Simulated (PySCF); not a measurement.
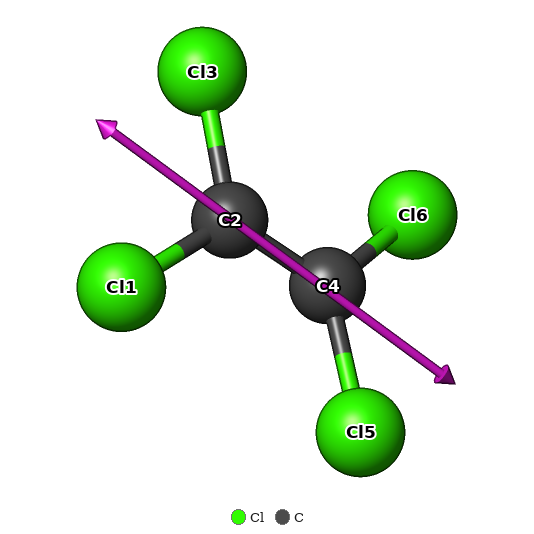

The double arrow shows the direction of the transition dipole to excited singlet state 1 (its length means nothing). Geometry: a frame of a GFN2-xTB molecular-dynamics simulation, not a minimum. Properties computed with TDDFT PBE0/def2-SVPD, vertical, gas phase, core orbitals frozen in the response (PySCF 2.14.0).

> How is the transition polarised?

Nearly parallel to the C2–C4 bond.

> Where does the transition lie, and how strong is it?

4.71 eV (263 nm), oscillator strength 0.018, mainly HOMO → LUMO (weight 0.58); transition dipole 1.00 D.

The TDDFT PBE0/def2-SVPD run behind this (6 atoms in its input) took 28 s (wall time) on one thread (processor not recorded).
